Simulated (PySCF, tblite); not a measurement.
# C₂H₂F₃NO: tautomers, NMR shifts, part 3 of 4

tblite 0.8.0 and PySCF 2.14.0. Atoms count from 0. Earlier steps stand in the parts before.

## 20. NMR shifts (C2H2F3NO, N=C(O)C(F)(F)F): GIAO PBE0/pcSseg-1

Job settings and geometry (Å):

```
{"job": {"kind": "nmr", "xc": "PBE0", "basis": "pcSseg-1", "pop": false}, "charge": 0, "multiplicity": 1}
N      0.785360     1.354947     0.269649
C      0.417397     0.151357     0.274107
O      1.024113    -0.798248     0.979798
C     -0.762722    -0.432808    -0.495306
F     -0.369099    -1.410940    -1.303003
F     -1.673874    -0.918831     0.340629
F     -1.339492     0.514029    -1.235976
H      0.191039     1.923193    -0.333903
H      1.755086    -0.371078     1.451860
```

Level: GIAO PBE0/pcSseg-1 NMR shielding, non-relativistic, gas phase.

Output:

```text
coarse grid: 8824 points
cycle   1  E = -506.1059076923  dE =  1.352e+00  |g| = 1.066e+00  |ddm| = 2.704e+00
cycle   2  E = -505.8375100795  dE =  2.684e-01  |g| = 1.678e+00  |ddm| = 1.396e+00
cycle   3  E = -506.2987469890  dE = -4.612e-01  |g| = 1.405e-01  |ddm| = 9.105e-01
cycle   4  E = -506.3006903733  dE = -1.943e-03  |g| = 1.042e-01  |ddm| = 1.595e-01
cycle   5  E = -506.3028505234  dE = -2.160e-03  |g| = 1.531e-02  |ddm| = 7.200e-02
cycle   6  E = -506.3028965390  dE = -4.602e-05  |g| = 3.783e-03  |ddm| = 1.328e-02
cycle   7  E = -506.3028994667  dE = -2.928e-06  |g| = 5.721e-04  |ddm| = 2.891e-03
final grid: 90176 points
cycle   8  E = -506.3704500675  dE = -3.511e-05  |g| = 8.222e-03  |ddm| = 1.882e-02
cycle   9  E = -506.3704294588  dE =  2.061e-05  |g| = 1.346e-02  |ddm| = 1.224e-02
cycle  10  E = -506.3704615763  dE = -3.212e-05  |g| = 1.486e-03  |ddm| = 8.232e-03
cycle  11  E = -506.3704620327  dE = -4.563e-07  |g| = 3.642e-04  |ddm| = 1.182e-03
cycle  12  E = -506.3704620540  dE = -2.138e-08  |g| = 9.882e-05  |ddm| = 2.274e-04
cycle  13  E = -506.3704620558  dE = -1.786e-09  |g| = 2.305e-05  |ddm| = 8.200e-05
cycle  14  E = -506.3704620559  dE = -9.970e-11  |g| = 8.304e-06  |ddm| = 1.882e-05
converged SCF energy = -506.3704620559

GIAO shielding tensors (ppm)
atom      isotropic    diamagn.    paramagn.     s11        s22        s33       span
  0 N       17.820     327.256    -309.436   -219.918     43.005    230.373    450.291
  1 C       22.229     250.516    -228.287    -94.602     70.498     90.790    185.392
  2 O      183.392     389.376    -205.984     75.095    209.088    265.994    190.900
  3 C       63.958     239.814    -175.856     48.934     63.116     79.824     30.889
  4 F      265.295     471.313    -206.019    188.391    262.775    344.717    156.325
  5 F      263.519     471.471    -207.952    186.852    260.099    343.607    156.755
  6 F      269.979     472.831    -202.852    194.530    266.681    348.727    154.196
  7 H       22.921      33.217     -10.295     18.387     22.066     28.311      9.925
  8 H       25.683      30.142      -4.460     20.906     21.430     34.712     13.806
```

Wall time 9 s (1 thread of Arm Neoverse V1, shared host); peak memory 0.64 GiB.

Shifts follow as δ = σ(reference) − σ, with reference shieldings (ppm) from runs at the same level and on the same kind of geometry: ¹H TMS 31.27, ¹³C TMS 184.4, ¹⁹F CFCl3 177.2, ¹⁵N NH3 265.7, ¹⁷O H2O 334.6. The references are single molecules in the gas phase, so shifts against H2O, NH3, PH3, H3PO4 or CFCl3 are not on the usual liquid scales and can be off by tens of ppm. Atoms listed in one row are averaged.

```
     atoms                        environment  σ (ppm)  δ (ppm)  δ scaled to CDCl3
        C1                         C=N carbon     22.2    162.2              157.0
        C3                         CF3 carbon     64.0    120.4              116.5
        H7      hydrogen on an imine nitrogen    22.92     8.35                  –
        H8  hydrogen on an oxygen bonded to C    25.68     5.58                  –
        N0                     imine nitrogen     17.8    247.9                  –
        O2              oxygen bonded to C, H    183.4    151.2                  –
F4, F5, F6            fluorine of a CF3 group    266.3    -89.0                  –
```

The scaled column applies a straight-line fit of computed shieldings to shifts measured in CDCl3, and one for carbons that bear F (root-mean-square error 0.21 ppm for H, 2.0 ppm for C).

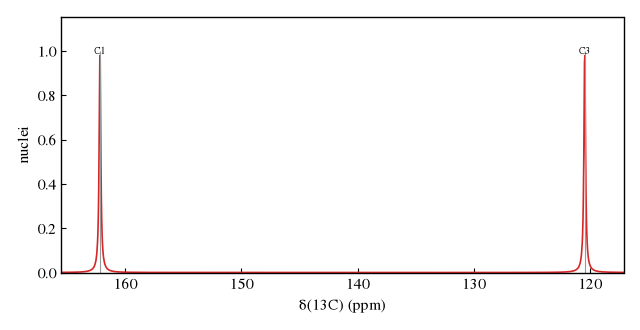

¹³C lines at the computed shifts, without couplings. Lines are broadened to a width of 0.17 ppm (Lorentzian).

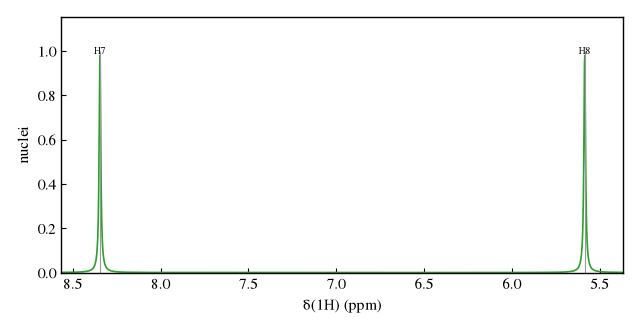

¹H lines at the computed shifts, without couplings. Lines are broadened to a width of 0.01 ppm (Lorentzian).

## 21. Spectra of the species

Job settings and geometry (Å):

```
{"job": {"kind": "ta", "tautomers": ["N=C(O)C(F)(F)F"], "geom": {"xc": "PBE0", "basis": "def2-SVP", "d3": "d3bj", "grid": 1}, "hess": 1, "level": {"xc": "wB97X", "basis": "def2-TZVP", "d3": "d3bj", "solvents": ["diethylether", "N,N-dimethylformamide", "tetrahydrofuran"]}, "spectra": true}, "charge": 0, "multiplicity": 1}
N      1.323243    -0.382205    -0.077412
C      0.356051     0.459442     0.337090
O      0.514404     1.466164     0.980788
C     -1.065872     0.055946    -0.110311
F     -1.088154    -1.162911    -0.675301
F     -1.520433     0.924922    -1.004573
F     -1.889465     0.042690     0.924659
H      2.280514    -0.167171     0.170341
H      1.113695    -1.224143    -0.594155
```

Output:

```text
nmr NC(=O)C(F)(F)F +0: GIAO PBE0/pcSseg-1 NMR shielding, non-relativistic, gas phase
nmr N=C(O)C(F)(F)F +0: GIAO PBE0/pcSseg-1 NMR shielding, non-relativistic, gas phase
```

It took 18 s on 1 thread of Arm Neoverse V1, shared host; peak memory 0.64 GiB.

This step only lists the spectra that were run on the species above.

## 22. Single point (C₂H₂F₃NO): wB97X-D3(BJ)/6-311+G**

Geometry: PBE0-D3(BJ)/def2-SVP.

Job settings and geometry (Å):

```
{"job": {"kind": "sp", "xc": "wB97X", "basis": "6-311+G**", "d3": "d3bj", "grid": 2}, "charge": 0, "multiplicity": 1}
N      1.323243    -0.382205    -0.077412
C      0.356051     0.459442     0.337090
O      0.514404     1.466164     0.980788
C     -1.065872     0.055946    -0.110311
F     -1.088154    -1.162911    -0.675301
F     -1.520433     0.924922    -1.004573
F     -1.889465     0.042690     0.924659
H      2.280514    -0.167171     0.170341
H      1.113695    -1.224143    -0.594155
```

Output:

```text
coarse grid: 8824 points
cycle   1  E = -506.8359031048  dE =  1.584e+00  |g| = 1.303e+00  |ddm| = 2.704e+00
cycle   2  E = -506.6089941320  dE =  2.269e-01  |g| = 1.829e+00  |ddm| = 2.379e+00
cycle   3  E = -507.1498300774  dE = -5.408e-01  |g| = 1.691e-01  |ddm| = 1.403e+00
cycle   4  E = -507.1537848559  dE = -3.955e-03  |g| = 8.604e-02  |ddm| = 1.573e-01
cycle   5  E = -507.1550340007  dE = -1.249e-03  |g| = 1.137e-02  |ddm| = 7.493e-02
cycle   6  E = -507.1550740088  dE = -4.001e-05  |g| = 4.070e-03  |ddm| = 1.910e-02
cycle   7  E = -507.1550812004  dE = -7.192e-06  |g| = 1.299e-03  |ddm| = 1.047e-02
final grid: 90176 points
cycle   8  E = -507.1725598610  dE = -6.396e-05  |g| = 8.575e-03  |ddm| = 2.171e-02
cycle   9  E = -507.1725576705  dE =  2.191e-06  |g| = 9.185e-03  |ddm| = 8.952e-03
cycle  10  E = -507.1725695802  dE = -1.191e-05  |g| = 9.659e-04  |ddm| = 5.995e-03
cycle  11  E = -507.1725697405  dE = -1.602e-07  |g| = 4.929e-04  |ddm| = 7.878e-04
cycle  12  E = -507.1725697868  dE = -4.639e-08  |g| = 9.032e-05  |ddm| = 5.763e-04
cycle  13  E = -507.1725697908  dE = -3.922e-09  |g| = 3.789e-05  |ddm| = 2.245e-04
converged SCF energy = -507.1725697908
```

Run time: 7.6 s. Hardware: 1 thread of Arm Neoverse V1, shared host; peak memory 0.62 GiB.

## 23. Single point (C₂H₂F₃NO, N=C(O)C(F)(F)F): wB97X-D3(BJ)/6-311+G**

Geometry: PBE0-D3(BJ)/def2-SVP.

Job settings and geometry (Å):

```
{"job": {"kind": "sp", "xc": "wB97X", "basis": "6-311+G**", "d3": "d3bj", "grid": 2}, "charge": 0, "multiplicity": 1}
N      0.785360     1.354947     0.269649
C      0.417397     0.151357     0.274107
O      1.024113    -0.798248     0.979798
C     -0.762722    -0.432808    -0.495306
F     -0.369099    -1.410940    -1.303003
F     -1.673874    -0.918831     0.340629
F     -1.339492     0.514029    -1.235976
H      0.191039     1.923193    -0.333903
H      1.755086    -0.371078     1.451860
```

Output:

```text
coarse grid: 8824 points
cycle   1  E = -506.8758212815  dE =  1.532e+00  |g| = 1.182e+00  |ddm| = 2.755e+00
cycle   2  E = -506.8452787262  dE =  3.054e-02  |g| = 1.368e+00  |ddm| = 1.759e+00
cycle   3  E = -507.1314789783  dE = -2.862e-01  |g| = 7.369e-02  |ddm| = 8.722e-01
cycle   4  E = -507.1322642045  dE = -7.852e-04  |g| = 4.816e-02  |ddm| = 8.522e-02
cycle   5  E = -507.1326722451  dE = -4.080e-04  |g| = 1.452e-02  |ddm| = 4.903e-02
cycle   6  E = -507.1327206591  dE = -4.841e-05  |g| = 3.770e-03  |ddm| = 1.417e-02
cycle   7  E = -507.1327250384  dE = -4.379e-06  |g| = 1.017e-03  |ddm| = 7.363e-03
final grid: 90176 points
cycle   8  E = -507.1505565303  dE = -6.732e-05  |g| = 7.338e-03  |ddm| = 2.334e-02
cycle   9  E = -507.1505565063  dE =  2.405e-08  |g| = 6.979e-03  |ddm| = 6.613e-03
cycle  10  E = -507.1505628415  dE = -6.335e-06  |g| = 6.754e-04  |ddm| = 3.544e-03
cycle  11  E = -507.1505629097  dE = -6.827e-08  |g| = 3.283e-04  |ddm| = 7.996e-04
cycle  12  E = -507.1505629303  dE = -2.060e-08  |g| = 6.937e-05  |ddm| = 2.508e-04
cycle  13  E = -507.1505629315  dE = -1.197e-09  |g| = 1.679e-05  |ddm| = 9.399e-05
converged SCF energy = -507.1505629315
```

Wall time 7.7 s (1 thread of Arm Neoverse V1, shared host); peak memory 0.65 GiB.

## 24. Tautomers: wB97X-D3(BJ)/6-311+G**

This step combines the energies above: geometries from PBE0-D3(BJ)/def2-SVP, zero-point and thermal terms from PBE0-D3(BJ)/def2-SVP.

Job settings and geometry (Å):

```
{"job": {"kind": "ta", "tautomers": ["N=C(O)C(F)(F)F"], "geom": {"xc": "PBE0", "basis": "def2-SVP", "d3": "d3bj", "grid": 1}, "hess": 1, "level": {"xc": "wB97X", "basis": "6-311+G**", "d3": "d3bj", "grid": 2}}, "charge": 0, "multiplicity": 1}
N      1.323243    -0.382205    -0.077412
C      0.356051     0.459442     0.337090
O      0.514404     1.466164     0.980788
C     -1.065872     0.055946    -0.110311
F     -1.088154    -1.162911    -0.675301
F     -1.520433     0.924922    -1.004573
F     -1.889465     0.042690     0.924659
H      2.280514    -0.167171     0.170341
H      1.113695    -1.224143    -0.594155
```

Output (the driver's rows laid out field by field):

```text
tautomers, wB97X-D3(BJ)/6-311+G** // PBE0-D3(BJ)/def2-SVP

row 1
  formula                 C2H2F3NO
  charge                  0
  multiplicity            1
  smiles                  NC(=O)C(F)(F)F
  kept                    yes
  pieces                  1
  point_group             C1
  electronic              0.0
  enthalpy                0.0
  free_energy             0.0
  share_gas               1.0

row 2
  formula                 C2H2F3NO
  charge                  0
  multiplicity            1
  smiles                  N=C(O)C(F)(F)F
  kept                    yes
  pieces                  1
  point_group             C1
  electronic              57.78
  enthalpy                58.11
  free_energy             60.15
  share_gas               2.899e-11
```

Run time: 15 s. Hardware: 1 thread of Arm Neoverse V1, shared host; peak memory 0.65 GiB.

Energies above the first form (kJ/mol, gas phase, 298 K for the thermal columns):

```csv
no.,tautomer,electronic,enthalpy,free energy
form 0,NC(=O)C(F)(F)F,0.0,0.0,0.0
form 1,N=C(O)C(F)(F)F,57.8,58.1,60.1
```

Shares at 298 K in the gas phase: 0: 100 %, 1: 0 %.

## 25. Single point (C2H2F3NO): wB97X-D3(BJ)/aug-cc-pVDZ

Geometry: PBE0-D3(BJ)/def2-SVP.

Job settings and geometry (Å):

```
{"job": {"kind": "sp", "xc": "wB97X", "basis": "aug-cc-pVDZ", "d3": "d3bj", "grid": 2}, "charge": 0, "multiplicity": 1}
N      1.323243    -0.382205    -0.077412
C      0.356051     0.459442     0.337090
O      0.514404     1.466164     0.980788
C     -1.065872     0.055946    -0.110311
F     -1.088154    -1.162911    -0.675301
F     -1.520433     0.924922    -1.004573
F     -1.889465     0.042690     0.924659
H      2.280514    -0.167171     0.170341
H      1.113695    -1.224143    -0.594155
```

Output:

```text
coarse grid: 8824 points
cycle   1  E = -506.7786842283  dE =  1.573e+00  |g| = 1.237e+00  |ddm| = 5.617e+00
cycle   2  E = -506.5723689475  dE =  2.063e-01  |g| = 1.724e+00  |ddm| = 3.608e+00
cycle   3  E = -507.0780804196  dE = -5.057e-01  |g| = 1.547e-01  |ddm| = 2.077e+00
cycle   4  E = -507.0816979579  dE = -3.618e-03  |g| = 7.760e-02  |ddm| = 2.753e-01
cycle   5  E = -507.0828097674  dE = -1.112e-03  |g| = 1.053e-02  |ddm| = 1.024e-01
cycle   6  E = -507.0828471109  dE = -3.734e-05  |g| = 3.782e-03  |ddm| = 2.622e-02
cycle   7  E = -507.0828537569  dE = -6.646e-06  |g| = 1.235e-03  |ddm| = 1.167e-02
final grid: 90176 points
cycle   8  E = -507.0909868307  dE = -3.284e-05  |g| = 5.805e-03  |ddm| = 8.050e-02
cycle   9  E = -507.0909841828  dE =  2.648e-06  |g| = 7.275e-03  |ddm| = 1.550e-02
cycle  10  E = -507.0909933532  dE = -9.170e-06  |g| = 5.925e-04  |ddm| = 8.016e-03
cycle  11  E = -507.0909934291  dE = -7.592e-08  |g| = 3.441e-04  |ddm| = 1.076e-03
cycle  12  E = -507.0909934579  dE = -2.876e-08  |g| = 8.899e-05  |ddm| = 6.051e-04
cycle  13  E = -507.0909934609  dE = -3.017e-09  |g| = 2.857e-05  |ddm| = 1.920e-04
converged SCF energy = -507.0909934609
```

Run time: 9.5 s. Hardware: 1 thread of Arm Neoverse V1, shared host; peak memory 0.63 GiB.

## 26. Single point (C₂H₂F₃NO): wB97X-D3(BJ)/aug-cc-pVDZ in dichloromethane

Geometry: PBE0-D3(BJ)/def2-SVP.

The job, as its differences from that of step 25:

```diff
@@ -1,2 +1,2 @@
-{"job": {"kind": "sp", "xc": "wB97X", "basis": "aug-cc-pVDZ", "d3": "d3bj", "grid": 2}, "charge": 0, "multiplicity": 1}
+{"job": {"kind": "sp", "xc": "wB97X", "basis": "aug-cc-pVDZ", "d3": "d3bj", "grid": 2, "solvent": "dichloromethane"}, "charge": 0, "multiplicity": 1}
 N      1.323243    -0.382205    -0.077412
```

Output:

```text
final grid: 90176 points
cycle   1  E = -507.1023132943  dE = -1.441e-03  |g| = 3.899e-02  |ddm| = 1.968e-01
cycle   2  E = -507.1023129273  dE =  3.670e-07  |g| = 4.458e-02  |ddm| = 1.162e-01
cycle   3  E = -507.1026812613  dE = -3.683e-04  |g| = 5.176e-03  |ddm| = 5.246e-02
cycle   4  E = -507.1026969338  dE = -1.567e-05  |g| = 1.830e-03  |ddm| = 2.163e-02
cycle   5  E = -507.1026983583  dE = -1.424e-06  |g| = 7.665e-04  |ddm| = 4.816e-03
cycle   6  E = -507.1026986140  dE = -2.557e-07  |g| = 2.301e-04  |ddm| = 1.896e-03
cycle   7  E = -507.1026986440  dE = -2.995e-08  |g| = 9.142e-05  |ddm| = 8.923e-04
cycle   8  E = -507.1026986469  dE = -2.882e-09  |g| = 1.990e-05  |ddm| = 2.560e-04
converged SCF energy = -507.1026986469
```

It took 9.4 s on 1 thread of Arm Neoverse V1, shared host; peak memory 0.7 GiB.

## 27. Single point (C₂H₂F₃NO, N=C(O)C(F)(F)F): wB97X-D3(BJ)/aug-cc-pVDZ

Geometry: PBE0-D3(BJ)/def2-SVP.

Job settings and geometry (Å):

```
{"job": {"kind": "sp", "xc": "wB97X", "basis": "aug-cc-pVDZ", "d3": "d3bj", "grid": 2}, "charge": 0, "multiplicity": 1}
N      0.785360     1.354947     0.269649
C      0.417397     0.151357     0.274107
O      1.024113    -0.798248     0.979798
C     -0.762722    -0.432808    -0.495306
F     -0.369099    -1.410940    -1.303003
F     -1.673874    -0.918831     0.340629
F     -1.339492     0.514029    -1.235976
H      0.191039     1.923193    -0.333903
H      1.755086    -0.371078     1.451860
```

Output:

```text
coarse grid: 8824 points
cycle   1  E = -506.8176365729  dE =  1.521e+00  |g| = 1.119e+00  |ddm| = 5.604e+00
cycle   2  E = -506.7924476938  dE =  2.519e-02  |g| = 1.276e+00  |ddm| = 3.159e+00
cycle   3  E = -507.0606570789  dE = -2.682e-01  |g| = 7.019e-02  |ddm| = 1.693e+00
cycle   4  E = -507.0614737452  dE = -8.167e-04  |g| = 4.561e-02  |ddm| = 1.569e-01
cycle   5  E = -507.0618684303  dE = -3.947e-04  |g| = 1.331e-02  |ddm| = 7.664e-02
cycle   6  E = -507.0619124817  dE = -4.405e-05  |g| = 3.468e-03  |ddm| = 2.463e-02
cycle   7  E = -507.0619165176  dE = -4.036e-06  |g| = 9.776e-04  |ddm| = 8.955e-03
final grid: 90176 points
cycle   8  E = -507.0707919361  dE = -3.599e-05  |g| = 4.130e-03  |ddm| = 8.203e-02
cycle   9  E = -507.0707921926  dE = -2.566e-07  |g| = 4.042e-03  |ddm| = 1.126e-02
cycle  10  E = -507.0707949327  dE = -2.740e-06  |g| = 5.403e-04  |ddm| = 4.942e-03
cycle  11  E = -507.0707949868  dE = -5.410e-08  |g| = 2.178e-04  |ddm| = 1.047e-03
cycle  12  E = -507.0707949967  dE = -9.932e-09  |g| = 5.779e-05  |ddm| = 3.770e-04
converged SCF energy = -507.0707949967
```

It took 8.6 s on 1 thread of Arm Neoverse V1, shared host; peak memory 0.67 GiB.

## 28. Single point (C₂H₂F₃NO, N=C(O)C(F)(F)F): wB97X-D3(BJ)/aug-cc-pVDZ in dichloromethane

Geometry: PBE0-D3(BJ)/def2-SVP.

The job, as its differences from that of step 27:

```diff
@@ -1,2 +1,2 @@
-{"job": {"kind": "sp", "xc": "wB97X", "basis": "aug-cc-pVDZ", "d3": "d3bj", "grid": 2}, "charge": 0, "multiplicity": 1}
+{"job": {"kind": "sp", "xc": "wB97X", "basis": "aug-cc-pVDZ", "d3": "d3bj", "grid": 2, "solvent": "dichloromethane"}, "charge": 0, "multiplicity": 1}
 N      0.785360     1.354947     0.269649
```

Output:

```text
final grid: 90176 points
cycle   1  E = -507.0787552111  dE = -5.382e-04  |g| = 1.392e-02  |ddm| = 1.428e-01
cycle   2  E = -507.0787941875  dE = -3.898e-05  |g| = 1.093e-02  |ddm| = 5.582e-02
cycle   3  E = -507.0788175553  dE = -2.337e-05  |g| = 2.667e-03  |ddm| = 1.699e-02
cycle   4  E = -507.0788202245  dE = -2.669e-06  |g| = 7.567e-04  |ddm| = 9.863e-03
cycle   5  E = -507.0788204563  dE = -2.317e-07  |g| = 4.213e-04  |ddm| = 2.862e-03
cycle   6  E = -507.0788204981  dE = -4.182e-08  |g| = 7.233e-05  |ddm| = 6.952e-04
cycle   7  E = -507.0788205026  dE = -4.532e-09  |g| = 4.076e-05  |ddm| = 3.074e-04
converged SCF energy = -507.0788205026
```

Run time: 8.5 s. Hardware: 1 thread of Arm Neoverse V1, shared host; peak memory 0.71 GiB.

## 29. Tautomers: wB97X-D3(BJ)/aug-cc-pVDZ

This step combines the energies above: geometries from PBE0-D3(BJ)/def2-SVP, zero-point and thermal terms from PBE0-D3(BJ)/def2-SVP.

Job settings and geometry (Å):

```
{"job": {"kind": "ta", "tautomers": ["N=C(O)C(F)(F)F"], "geom": {"xc": "PBE0", "basis": "def2-SVP", "d3": "d3bj", "grid": 1}, "hess": 1, "level": {"xc": "wB97X", "basis": "aug-cc-pVDZ", "d3": "d3bj", "solvents": ["dichloromethane"]}}, "charge": 0, "multiplicity": 1}
N      1.323243    -0.382205    -0.077412
C      0.356051     0.459442     0.337090
O      0.514404     1.466164     0.980788
C     -1.065872     0.055946    -0.110311
F     -1.088154    -1.162911    -0.675301
F     -1.520433     0.924922    -1.004573
F     -1.889465     0.042690     0.924659
H      2.280514    -0.167171     0.170341
H      1.113695    -1.224143    -0.594155
```

Output (the driver's rows laid out field by field):

```text
tautomers, wB97X-D3(BJ)/aug-cc-pVDZ // PBE0-D3(BJ)/def2-SVP

row 1
  formula                 C2H2F3NO
  charge                  0
  multiplicity            1
  smiles                  NC(=O)C(F)(F)F
  kept                    yes
  pieces                  1
  point_group             C1
  electronic              0.0
  enthalpy                0.0
  free_energy             0.0
  solution                dichloromethane 0.0
  share_gas               1.0
  share_solution          dichloromethane 1.0

row 2
  formula                 C2H2F3NO
  charge                  0
  multiplicity            1
  smiles                  N=C(O)C(F)(F)F
  kept                    yes
  pieces                  1
  point_group             C1
  electronic              53.03
  enthalpy                53.36
  free_energy             55.41
  solution                dichloromethane 65.07
  share_gas               1.961e-10
  share_solution          dichloromethane 3.983e-12
```

Wall time 36 s (1 thread of Arm Neoverse V1, shared host); peak memory 0.71 GiB.

Energies above the first form (kJ/mol, gas phase, 298 K for the thermal columns):

| no. | tautomer | electronic | enthalpy | free energy |
| --- | --- | --- | --- | --- |
| form 0 | NC(=O)C(F)(F)F | 0.0 | 0.0 | 0.0 |
| form 1 | N=C(O)C(F)(F)F | 53.0 | 53.4 | 55.4 |

Free energies in a continuum (kJ/mol, same sign): dichloromethane: form 0 0.0, form 1 65.1.

Shares at 298 K in the gas phase: 0: 100 %, 1: 0 %.

## 30. Single point (C₂H₂F₃NO): wB97M-D3(BJ)/def2-TZVP

Geometry: PBE0-D3(BJ)/def2-SVP.

Job settings and geometry (Å):

```
{"job": {"kind": "sp", "xc": "wB97M", "basis": "def2-TZVP", "d3": "d3bj", "grid": 3}, "charge": 0, "multiplicity": 1}
N      1.323243    -0.382205    -0.077412
C      0.356051     0.459442     0.337090
O      0.514404     1.466164     0.980788
C     -1.065872     0.055946    -0.110311
F     -1.088154    -1.162911    -0.675301
F     -1.520433     0.924922    -1.004573
F     -1.889465     0.042690     0.924659
H      2.280514    -0.167171     0.170341
H      1.113695    -1.224143    -0.594155
```

Output:

```text
coarse grid: 41504 points
cycle   1  E = -506.9522296887  dE =  1.558e+00  |g| = 1.302e+00  |ddm| = 2.458e+00
cycle   2  E = -506.7011304554  dE =  2.511e-01  |g| = 1.874e+00  |ddm| = 1.644e+00
cycle   3  E = -507.2647944315  dE = -5.637e-01  |g| = 1.646e-01  |ddm| = 9.860e-01
cycle   4  E = -507.2684079432  dE = -3.614e-03  |g| = 8.848e-02  |ddm| = 1.235e-01
cycle   5  E = -507.2697221853  dE = -1.314e-03  |g| = 1.110e-02  |ddm| = 5.724e-02
cycle   6  E = -507.2697611169  dE = -3.893e-05  |g| = 4.153e-03  |ddm| = 1.360e-02
cycle   7  E = -507.2697682706  dE = -7.154e-06  |g| = 1.342e-03  |ddm| = 6.949e-03
final grid: 118624 points
cycle   8  E = -507.2696965083  dE = -8.662e-07  |g| = 8.439e-04  |ddm| = 2.799e-03
cycle   9  E = -507.2696966447  dE = -1.364e-07  |g| = 9.221e-04  |ddm| = 1.132e-03
cycle  10  E = -507.2696967872  dE = -1.425e-07  |g| = 1.667e-04  |ddm| = 5.592e-04
cycle  11  E = -507.2696968040  dE = -1.675e-08  |g| = 1.337e-04  |ddm| = 2.817e-04
cycle  12  E = -507.2696968109  dE = -6.902e-09  |g| = 2.968e-05  |ddm| = 2.970e-04
converged SCF energy = -507.2696968109
```

It took 24 s on 1 thread of Arm Neoverse V1, shared host; peak memory 0.81 GiB.

(Part 3 of 4 ends here.)
